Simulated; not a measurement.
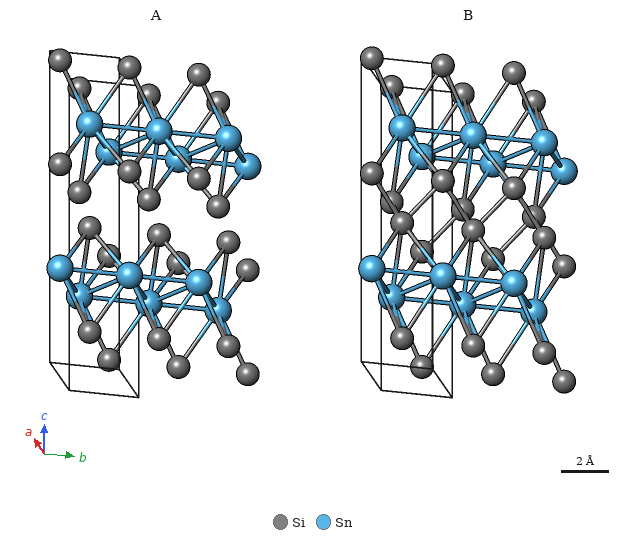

Two geometries of a crystal of Si2Sn (a generated structure, set up in P6_3/mmc) (coarse preliminary run), drawn at one scale. One is the start of a relaxation, the other its converged end. A ball-and-stick model of the cell of the calculation, repeated 2 × 3 × 1 with one cell outlined, seen from a free direction.

All numbers below come from DFT PBE, scalar-relativistic, plane waves, PAW. Settings: plane-wave cutoff 420 eV; k-point mesh 6 × 6 × 2; occupations gaussian; smearing width 0.1 eV; no spin polarisation; cell and atoms relaxed; force threshold 0.04 eV/Å; at most 70 steps.

Which one is relaxed?

Structure B is the relaxed one. After 5 accepted moves (8 points after the start) the energy has fallen by 1.115 eV per cell of the calculation. The largest force component goes from 1.1 to 0.0046 eV/Å. Pressure: 1.78 GPa at the start and −0.11 GPa at the end. The line search rejected the trial steps at points 2, 4 of the run, counted from 0. The SCF was repeated once at an unchanged geometry on a basis and grid sized afresh for the cell, which shifted the energy by 0.8 meV per cell of the calculation at most. The largest moves relative to the cell, 0.31 Å, are those of Si atoms. Sn stays in place. Cell: a = b 3.049 → 3.123 Å (+2.4 %), c 14.528 → 14.237 Å (−2.0 %). Volume +2.8 %. Among the contacts that change: Si–Si 2.993 → 2.512 Å, Si–Sn 2.993 → 3.234 Å, Sn–Sn 3.049 → 3.123 Å. The space group stays P6_3/mmc (No. 194). Cost: 85 s on 1 thread of Intel(R) Xeon(R) Processor @ 2.50GHz (Skylake/Cascade Lake) (shared host), peak memory 0.42 GiB.
